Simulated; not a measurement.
```sh
dft run in.yaml --threads 2 --pin off --events-out ev --progress --plain --max-ram 4352MiB
```

```yaml
crystal:
  periodic: [false, false, false]
  atoms:
    - {symbol: F, position_ang: [1.808839, -2.288051, 1.303240]}
    - {symbol: C, position_ang: [1.091775, -1.380578, 0.786504]}
    - {symbol: C, position_ang: [0.410946, -0.518536, 0.295793]}
    - {symbol: Si, position_ang: [-0.617950, 0.781555, -0.445198]}
    - {symbol: H, position_ang: [-1.542985, 0.175809, -1.434051]}
    - {symbol: H, position_ang: [-1.402392, 1.456549, 0.617572]}
    - {symbol: H, position_ang: [0.251766, 1.773251, -1.123859]}
basis:
  gaussian: {orbitals: def2-TZVPP}
correlation: {method: ccsd_t}
```

Work out the structure from the coordinates.

It has 7 atoms: 2 carbon, 3 hydrogen, 1 fluorine and 1 silicon (C2H3FSi). Coordination: 2 C linear; 1 Si tetrahedral.

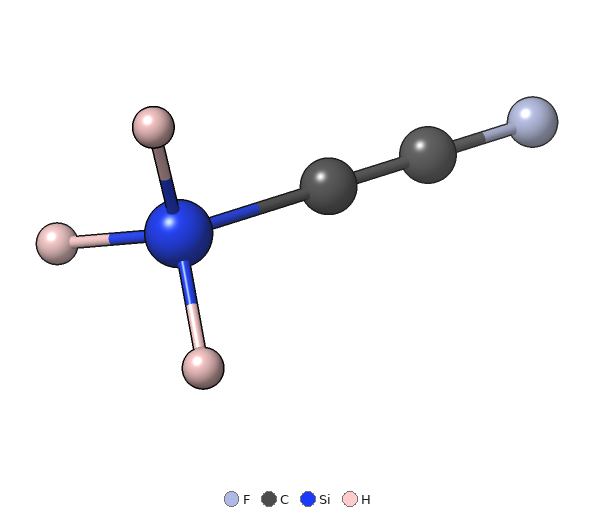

Run time: the CCSD(T)/def2-TZVPP run behind this (7 atoms in its input) needed 37 s (wall time) on 2 threads of Arm Neoverse V1. The host was shared with other jobs. The program was a development build.
